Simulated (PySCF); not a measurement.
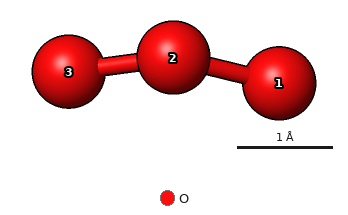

**Figure 1.** The structure (ball-and-stick view, seen at an oblique angle; atoms are numbered from 1 in the order of the input).

# Single-point calculation, with input and output: O3 (charge +1)

- system: O3, charge +1, multiplicity 2
- method: UKS PBE-D4/def2-SVP (PySCF 2.14.0)

The geometry comes from this level: PBE0-D4/def2-TZVPP.

**Input**
```python
import json, numpy as np
from pyscf import gto, scf, dft, mp, cc, lib
mol = gto.M(atom="""
O     -1.108133    -0.186461    -0.004147
O     -0.003810     0.322833    -0.002479
O      1.111502    -0.138099     0.006900
""", basis='def2-SVP', charge=1, spin=1, verbose=3, max_memory=4000)
def mean_field(mol):
    mf = dft.UKS(mol, xc='pbe').density_fit()
    mf.grids.level = 3
    mf.disp = "d4"
    mf.conv_tol = 1e-9; mf.chkfile = None; mf.max_cycle = 100
    return mf
last = {}
def solved(mol):
    mf = mean_field(mol); mf.kernel(last.get('dm'))
    if not mf.converged: mf = mf.newton().run(mf.mo_coeff, mf.mo_occ).undo_soscf()
    for _ in range(2 if mol.verbose or not last else 0):   # follow an internal instability downhill
        mo, _, stable, _ = mf.stability(return_status=True)
        if stable: break
        mf.kernel(mf.make_rdm1(mo, mf.mo_occ))
        if not mf.converged: mf = mf.newton().run(mf.mo_coeff, mf.mo_occ).undo_soscf()
    assert mf.converged
    last['dm'] = mf.make_rdm1()
    return mf
out = {}
def energy(mol, gradient=False):
    mf = out['mf'] = solved(mol)
    e = mf.e_tot
    out.update(e=e, ref=mf.e_tot)
    if not gradient: return e
    return e, mf.nuc_grad_method().kernel()
print('Total energy: %.8f Eh' % energy(mol))
mf = out.pop('mf')
out['s2'] = mf.spin_square()[0]
out['dipole'] = mf.dip_moment(unit='Debye').tolist()
out['x'] = mol.atom_coords(unit='angstrom').tolist()
json.dump(out, open('result.json', 'w'))
```

Machine: 2 threads of Intel Xeon @ 2.50GHz (Skylake/Cascade Lake), 189 GiB of memory available, shared host.

Command:
```bash
OMP_NUM_THREADS=2 python input.py
```

**What the program printed**
```
WARN: HOMO -0.284744916072566 >= LUMO -0.284744916072566
converged SCF energy = -224.603723834333  <S^2> = 0.75198727  2S+1 = 2.0019863
<class 'pyscf.df.df_jk.DFUKS'> wavefunction is stable in the internal stability analysis
Total energy: -224.60372383 Eh
WARN: System has nonzero charge 1; the dipole moment is origin-dependent.
Location of origin: [0. 0. 0.]
Dipole moment(X, Y, Z, Debye):  0.01085,  0.02813,  0.00025
```

**Results in brief**

```json
{"quantity": "outcome", "value": "converged"}
{"quantity": "total energy", "value": "−6111.7787 eV"}
{"quantity": "⟨S²⟩", "value": "0.752"}
{"quantity": "SCF solution under orbital rotations", "value": "stable"}
{"quantity": "wall time", "value": "17 s (CPU time 33 s)"}
{"quantity": "peak memory", "value": "1.5 GiB"}
```
